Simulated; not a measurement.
**Geometry relaxation, with input and output: InH2BrCl2**

System: InH2BrCl2.
Method: RKS PBE0-D4/def2-SVP.

The input holds or restrains some coordinates. It belongs to a series of runs on one base structure; here: pulled along the bonds that form and break, towards end A. Figures and captions count atoms from 1; the log counts them from 0 in places.

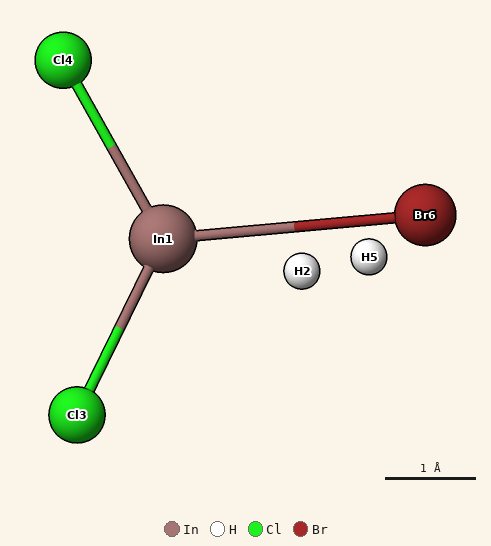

Figure 1. The input geometry (ball-and-stick view, seen at a tilt; atoms are numbered from 1 in the order of the input). Sticks mark near contacts.

### Results in brief

| quantity | value |
| --- | --- |
| outcome | converged under the restraints of the input |
| total energy | −100267.9120 eV |
| mean-field energy | −100267.7776 eV |
| largest force (length of the vector) at the end, held atoms and coordinates included | 1.140 eV/Å |
| hardware | 2 threads of Intel Xeon (Granite Rapids), 12 GiB of memory available, shared host |
| wall time | 12 s (CPU time 23 s) |
| peak memory | 0.29 GiB |

### The input
```yaml
crystal:
  periodic: [false, false, false]
  atoms:
    - { symbol: In, position_ang: [-0.6841, -0.2621, -0.366] }
    - { symbol: H, position_ang: [1.2072, 1.0175, -0.4243] }
    - { symbol: Cl, position_ang: [-0.4596, -2.1278, -1.6935] }
    - { symbol: Cl, position_ang: [-2.6409, 0.9227, -0.1123] }
    - { symbol: H, position_ang: [1.4827, 0.7539, 0.4738] }
    - { symbol: Br, position_ang: [1.0947, -0.3041, 2.1223] }
basis:
  gaussian: { orbitals: def2-SVP }
hamiltonian:
  xc: pbe0
  dispersion: d4
relax:
  f_tol: 0.15
  max_steps: 25
  restrain:
    - { distance: [0, 5], at: 3.92, k: 30.0 }
    - { distance: [4, 1], at: 1.92, k: 30.0 }
    - { distance: [0, 1], at: 1.73, k: 30.0 }
    - { distance: [4, 5], at: 1.51, k: 30.0 }
output:
  orbitals: {}
```

Run as:
```bash
dft run input.yaml --threads 2 --pin off --max-ram 3072MiB --backend cpu --events-out ev --progress --plain --runs-dir out
```

### What the program printed
```
The last accepted step is kept in [file] (removed where the run ends without a failure and the disk answers)
Engine: dft, x86_64-unknown-linux-gnu
Functional definition: PBE0
  parameter a = 0.25
  parameter kappa = 0.804
  parameter beta = 0.06672455060314922
  exchange = (1 - a)*pbe_x(kappa = kappa, mu = beta*pi^2/3) + a*exact_x
  correlation = pbe_c(beta = beta)
1139 factors; integrals over basis functions are off by at most 3.5e-4 eV
mean field evaluation 1: about -100265.2504 eV, gradient 2.3e1 eV
mean field evaluation 2: about -100262.4911 eV, gradient 3.8e1 eV
mean field evaluation 4: about -100266.9771 eV, gradient 1.6e0 eV
mean field evaluation 8: about -100267.0066 eV, gradient 4.9e-2 eV
mean field evaluation 16: about -100267.0066 eV, gradient 2.8e-5 eV
mean field -100267.00659673 eV, -3684.7445290119 hartree, gradient 2.8e-5 eV, S^2 0.000000; 0 other end points of the search recorded, 0 dependent functions left out
the calculation of the forces begins
reference -100267.00663124 eV, -3684.7445302800 hartree; 46, 46 occupied and 58, 58 virtual orbitals, 1139 factors
relax step   1: F+E_penalty+E_count = -100267.17672692 eV  Δ(F+E_penalty+E_count) = +0.000e0 eV  max|allowed force component| = 1.644e0 eV/Å  E_restraint = 32.65885585 eV  max|allowed force component, restraints' pulls added| = 3.655e1 eV/Å  Δτ_max = 0.0000 Å  (28 SCF iters, accepted)
  distance In 0 - Br 5 = 3.0590 Å
  distance H 4 - H 1 = 0.9757 Å
  distance In 0 - H 1 = 2.2842 Å
  distance H 4 - Br 5 = 1.9969 Å
these checks for a lower state are left out or cut short: starts, cluster_reference, orbital_swaps, neighbouring_geometries, increment
1139 factors; integrals over basis functions are off by at most 3.4e-4 eV
mean field -100266.63364185 eV, -3684.7308231727 hartree, gradient 1.2e-5 eV, S^2 0.000000; 0 other end points of the search recorded, 0 dependent functions left out
the calculation of the forces begins
reference -100266.63367635 eV, -3684.7308244405 hartree; 46, 46 occupied and 58, 58 virtual orbitals, 1139 factors
relax step   2: F+E_penalty+E_count = -100266.78897562 eV  Δ(F+E_penalty+E_count) = +3.878e-1 eV  max|allowed force component| = 2.006e0 eV/Å  E_restraint = 15.94680737 eV  max|allowed force component, restraints' pulls added| = 2.563e1 eV/Å  Δτ_max = 0.1950 Å  (35 SCF iters, accepted)
  distance In 0 - Br 5 = 3.2724 Å
  distance H 4 - H 1 = 1.3002 Å
  distance In 0 - H 1 = 2.1306 Å
  distance H 4 - Br 5 = 1.8248 Å
these checks for a lower state are left out or cut short: starts, cluster_reference, orbital_swaps, neighbouring_geometries, increment
1139 factors; integrals over basis functions are off by at most 4.8e-4 eV
mean field evaluation 32: about -100267.1415 eV, gradient 3.5e-6 eV
mean field -100267.14152269 eV, -3684.7494874493 hartree, gradient 4.0e-6 eV, S^2 0.000000; 0 other end points of the search recorded, 0 dependent functions left out
the calculation of the forces begins
reference -100267.14155739 eV, -3684.7494887244 hartree; 46, 46 occupied and 58, 58 virtual orbitals, 1139 factors
relax step   3: F+E_penalty+E_count = -100267.28523127 eV  Δ(F+E_penalty+E_count) = -4.963e-1 eV  max|allowed force component| = 2.314e0 eV/Å  E_restraint = 5.24734216 eV  max|allowed force component, restraints' pulls added| = 1.366e1 eV/Å  Δτ_max = 0.1987 Å  (34 SCF iters, accepted)
  distance In 0 - Br 5 = 3.4799 Å
  distance H 4 - H 1 = 1.6270 Å
  distance In 0 - H 1 = 1.9549 Å
  distance H 4 - Br 5 = 1.6505 Å
these checks for a lower state are left out or cut short: starts, cluster_reference, orbital_swaps, neighbouring_geometries, increment
1139 factors; integrals over basis functions are off by at most 8.5e-4 eV
mean field -100267.69321900 eV, -3684.7697619146 hartree, gradient 1.1e-5 eV, S^2 0.000000; 0 other end points of the search recorded, 0 dependent functions left out
the calculation of the forces begins
reference -100267.69325386 eV, -3684.7697631957 hartree; 46, 46 occupied and 58, 58 virtual orbitals, 1139 factors
relax step   4: F+E_penalty+E_count = -100267.83135895 eV  Δ(F+E_penalty+E_count) = -5.461e-1 eV  max|allowed force component| = 1.401e0 eV/Å  E_restraint = 0.41032531 eV  max|allowed force component, restraints' pulls added| = 3.776e0 eV/Å  Δτ_max = 0.1968 Å  (29 SCF iters, accepted)
  distance In 0 - Br 5 = 3.7578 Å
  distance H 4 - H 1 = 1.9114 Å
  distance In 0 - H 1 = 1.7609 Å
  distance H 4 - Br 5 = 1.5063 Å
these checks for a lower state are left out or cut short: starts, cluster_reference, orbital_swaps, neighbouring_geometries, increment
1139 factors; integrals over basis functions are off by at most 9.5e-4 eV
mean field -100267.77338118 eV, -3684.7727078204 hartree, gradient 2.7e-5 eV, S^2 0.000000; 0 other end points of the search recorded, 0 dependent functions left out
the calculation of the forces begins
reference -100267.77341677 eV, -3684.7727091285 hartree; 46, 46 occupied and 58, 58 virtual orbitals, 1139 factors
relax step   5: F+E_penalty+E_count = -100267.90780019 eV  Δ(F+E_penalty+E_count) = -7.644e-2 eV  max|allowed force component| = 1.072e0 eV/Å  E_restraint = 0.01522864 eV  max|allowed force component, restraints' pulls added| = 1.726e-1 eV/Å  Δτ_max = 0.1998 Å  (27 SCF iters, accepted)
  distance In 0 - Br 5 = 3.9111 Å
  distance H 4 - H 1 = 1.9242 Å
  distance In 0 - H 1 = 1.7266 Å
  distance H 4 - Br 5 = 1.4799 Å
these checks for a lower state are left out or cut short: starts, cluster_reference, orbital_swaps, neighbouring_geometries, increment
1139 factors; integrals over basis functions are off by at most 9.6e-4 eV
mean field -100267.77751699 eV, -3684.7728598086 hartree, gradient 3.7e-6 eV, S^2 0.000000; 0 other end points of the search recorded, 0 dependent functions left out
the calculation of the forces begins
reference -100267.77755261 eV, -3684.7728611178 hartree; 46, 46 occupied and 58, 58 virtual orbitals, 1139 factors
relax step   6: F+E_penalty+E_count = -100267.91195742 eV  Δ(F+E_penalty+E_count) = -4.157e-3 eV  max|allowed force component| = 1.030e0 eV/Å  E_restraint = 0.01672502 eV  max|allowed force component, restraints' pulls added| = 6.437e-2 eV/Å  Δτ_max = 0.0173 Å  (29 SCF iters, accepted)
  distance In 0 - Br 5 = 3.9166 Å
  distance H 4 - H 1 = 1.9248 Å
  distance In 0 - H 1 = 1.7254 Å
  distance H 4 - Br 5 = 1.4775 Å
1139 factors; integrals over basis functions are off by at most 9.6e-4 eV
mean field evaluation 64: about -100267.7775 eV, gradient 3.4e-2 eV
```

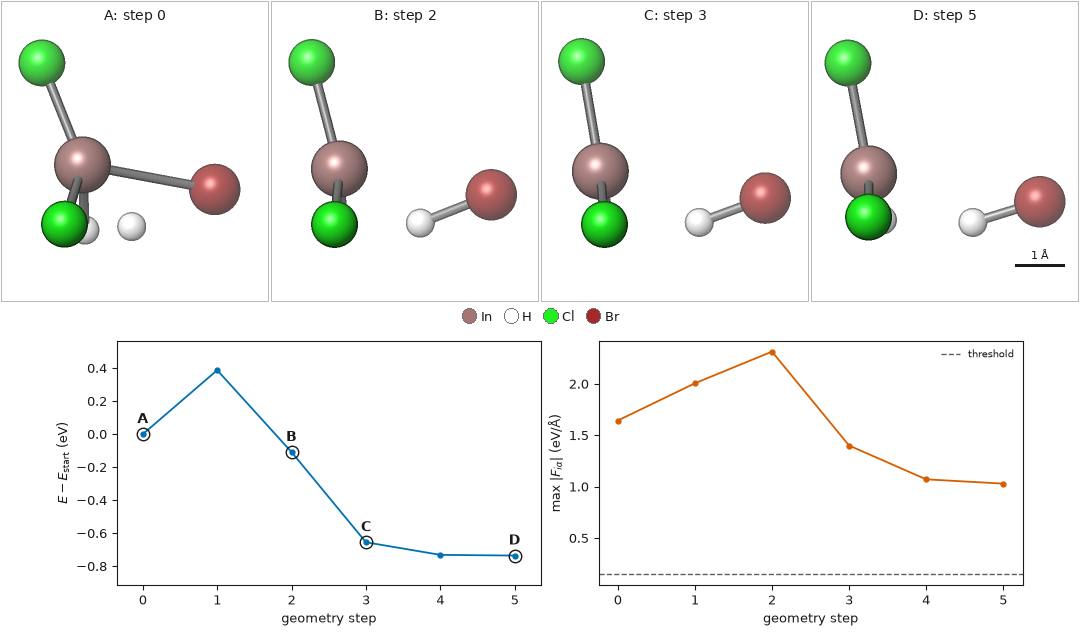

Figure 2. Frames of the restrained relaxation (ball-and-stick view, seen at a tilt) above the curves, on which the letters mark them (the first geometry is step 0 here and step 1 in the log).

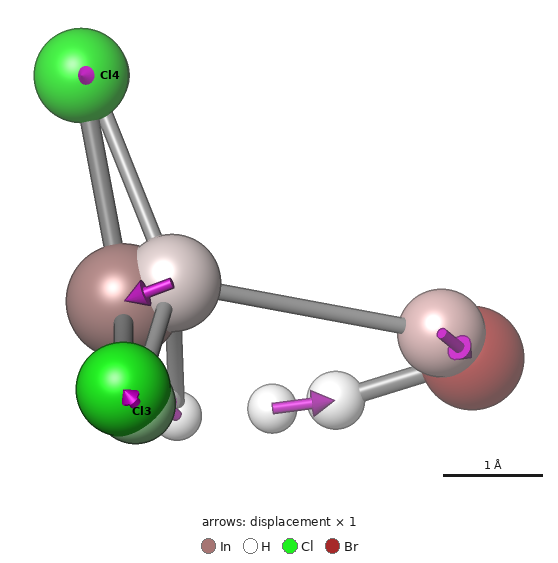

Figure 3. Start (faint) and end (solid) with the displacements as pink arrows, at true length (ball-and-stick view, seen at a tilt). The two geometries are laid on each other by the best rigid fit. After 5 geometry steps the energy has fallen by 0.735 eV. Largest force component: 1.6 eV/Å at the start, 1 eV/Å at the end. The largest move after the best rigid fit is that of H5, 0.65 Å. Largest moves by element: H 0.65 Å, Br 0.59 Å, In 0.54 Å, Cl 0.23 Å. Among the contacts that change: In1–Br6 3.059 → 3.917 Å, In1–H2 2.284 → 1.725 Å, H5–Br6 1.997 → 1.477 Å, In1–Cl3 2.301 → 2.334 Å. New bonds form: H5–Br6 (2.00 → 1.48 Å), In1–H2 (2.28 → 1.73 Å). Among the angles that change: H2–In1–Cl3 111.0° → 122.8°, Cl3–In1–Cl4 124.3° → 114.2°, H2–In1–Cl4 114.7° → 123.0°. (Atoms are counted from 1 in the order of the input.)

```
mean field -100267.77751699 eV, -3684.7728598086 hartree, gradient 3.7e-6 eV, S^2 0.000000; 1 other end points of the search recorded, 0 dependent functions left out
the calculation of the forces begins
reference -100267.77755261 eV, -3684.7728611178 hartree; 46, 46 occupied and 58, 58 virtual orbitals, 1139 factors
Total energy: -100267.91199305 eV, -3684.7778017127 hartree
Atom 0 at    -0.628010    -0.007527    -0.841766 Å, force     0.171177     0.052932     0.131520 eV/Å
Atom 1 at     0.827766     0.895647    -0.636474 Å, force    -0.167522    -0.051873    -0.124213 eV/Å
Atom 2 at    -0.668784    -2.146063    -1.775136 Å, force    -0.001231     0.004274    -0.010020 eV/Å
Atom 3 at    -2.726712     0.807490    -0.227785 Å, force     0.001010     0.004813    -0.011621 eV/Å
Atom 4 at     1.623662     0.563516     1.084346 Å, force     0.021044    -0.487293     1.029979 eV/Å
Atom 5 at     1.572078    -0.112963     2.396816 Å, force    -0.024478     0.477147    -1.015645 eV/Å
Dipole moment:     0.407805     0.342430    -0.119827 e Å
```

### Trajectory as extended XYZ (Å, eV, eV/Å), 6 frames, from step=1 to step=6
```
6
Properties=species:S:1:pos:R:3:forces:R:3 step=1 energy=-100267.17673
In   -0.6841   -0.2621   -0.3660    1.5508   0.2043   1.6436
H     1.2072    1.0175   -0.4243    0.2310  -0.3925   1.1208
Cl   -0.4596   -2.1278   -1.6935    0.1189  -0.1305  -0.1657
Cl   -2.6409    0.9227   -0.1123   -0.0950   0.2126   0.0104
H     1.4827    0.7539    0.4738   -0.9056   0.2004  -1.5890
Br    1.0947   -0.3041    2.1223   -0.9000  -0.0942  -1.0201
6
Properties=species:S:1:pos:R:3:forces:R:3 step=2 energy=-100266.78898
In   -0.6815   -0.1996   -0.4893    2.0060   1.1055   0.6125
H     1.0835    0.9927   -0.5390   -0.7142  -0.7876   0.7068
Cl   -0.4584   -2.1298   -1.6971    0.0360  -0.4819  -0.1927
Cl   -2.6429    0.9258   -0.1132   -0.3462   0.1774   0.1491
H     1.4982    0.6764    0.6520   -0.9587  -0.9359   0.6598
Br    1.2011   -0.2654    2.1865   -0.0229   0.9224  -1.9356
6
Properties=species:S:1:pos:R:3:forces:R:3 step=3 energy=-100267.28523
In   -0.6760   -0.1288   -0.6232    2.0211   1.3838   0.1455
H     0.9499    0.9563   -0.6428   -1.2135  -0.8055   0.1155
Cl   -0.4590   -2.1381   -1.6992   -0.0766  -0.6141  -0.1975
Cl   -2.6488    0.9272   -0.1103   -0.4651   0.0979   0.1637
H     1.5337    0.6098    0.8359   -0.5369  -1.3627   2.0866
Br    1.3002   -0.2264    2.2395    0.2711   1.3007  -2.3138
6
Properties=species:S:1:pos:R:3:forces:R:3 step=4 energy=-100267.83136
In   -0.6805   -0.0419   -0.7996    0.8849   0.5347   0.2014
H     0.8074    0.8947   -0.7029   -0.4010  -0.1538  -0.1007
Cl   -0.4675   -2.1593   -1.7092   -0.1825  -0.3037  -0.0995
Cl   -2.6686    0.9283   -0.1096   -0.2636  -0.0588   0.0119
H     1.5864    0.5597    1.0101   -0.1361  -0.7646   1.3876
Br    1.4228   -0.1815    2.3112    0.0983   0.7462  -1.4007
6
Properties=species:S:1:pos:R:3:forces:R:3 step=5 energy=-100267.90780
In   -0.6225   -0.0021   -0.8445    0.0620  -0.0151   0.1279
H     0.8329    0.9058   -0.6467   -0.1762  -0.0589  -0.1235
Cl   -0.6584   -2.1542   -1.7684   -0.0032   0.1242   0.0379
Cl   -2.7266    0.8129   -0.2147    0.1191  -0.0434  -0.0522
H     1.6100    0.5548    1.0783    0.0288  -0.4999   1.0716
Br    1.5646   -0.1172    2.3960   -0.0306   0.4930  -1.0616
6
Properties=species:S:1:pos:R:3:forces:R:3 step=6 energy=-100267.91196
In   -0.6280   -0.0075   -0.8418    0.1712   0.0529   0.1315
H     0.8278    0.8956   -0.6365   -0.1675  -0.0519  -0.1242
Cl   -0.6688   -2.1461   -1.7751   -0.0012   0.0043  -0.0100
Cl   -2.7267    0.8075   -0.2278    0.0010   0.0048  -0.0116
H     1.6237    0.5635    1.0843    0.0210  -0.4873   1.0300
Br    1.5721   -0.1130    2.3968   -0.0245   0.4771  -1.0156
```

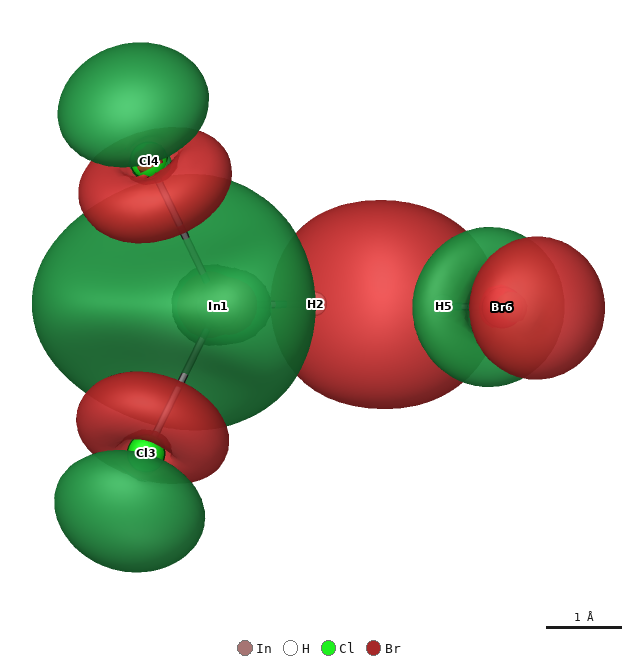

Figure 4. One frontier orbital at ±0.06 Å⁻³ᐟ² (green and red are the two phases), seen face on. The LUMO, at −2.28 eV. Its weight (Hirshfeld) is mainly on In1 (45 %), Cl3 (15 %), Cl4 (15 %), H2 (15 %) and Br6 (10 %).

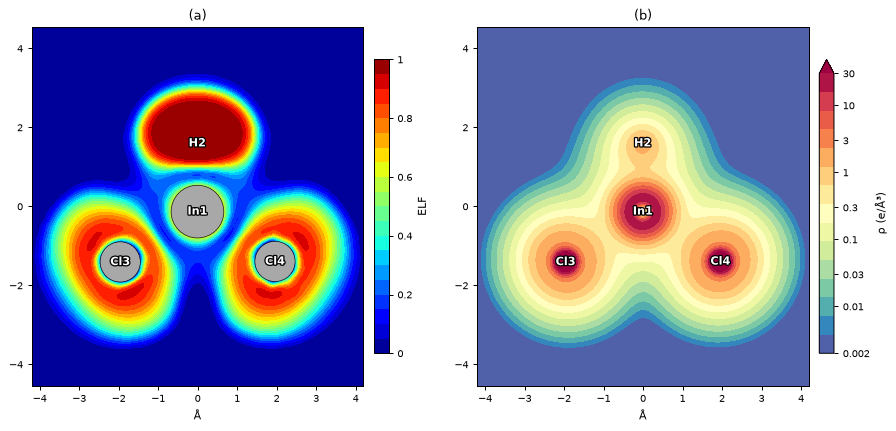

Figure 5. (a) ELF; (b) electron density on the plane of atoms H2, In1 and Cl3. Grey discs, where drawn, cover atomic cores. In–Cl (2.33 Å): ρ is about 0.52 e/Å³ halfway; the ELF peaks at about 0.80 in the valence shell of Cl, 0.8 Å from its nucleus, and drops to about 0.15 between the two atoms. In–H (1.73 Å): ρ at the midpoint is about 1.2 e/Å³, with its minimum of 0.68 e/Å³ about 1.1 Å from In; the ELF climbs to about 1 towards the hydrogen, as it does in any bond to H.

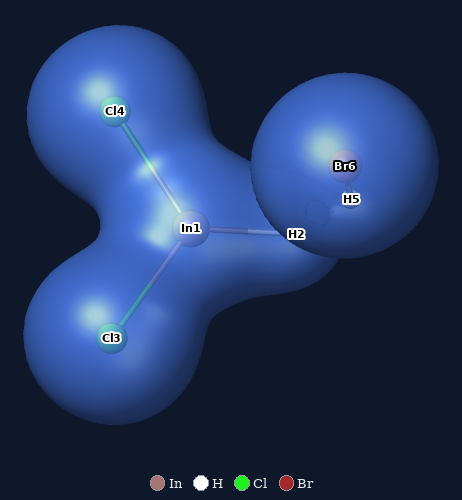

Figure 6. Isosurface of the total electron density at 0.1 e/Å³ (blue), seen at a tilt. At this value the surface is in one piece. It is pinched off along the In···H (3.02 Å) contacts. On the grid the lowest density along these lines, outside the cores, is 0.09 e/Å³ (In···H, 3.02 Å), 0.51 e/Å³ (In–Cl, 2.33 Å), 1.2 e/Å³ (Br–H, 1.48 Å) and 0.68 e/Å³ (In–H, 1.73 Å).
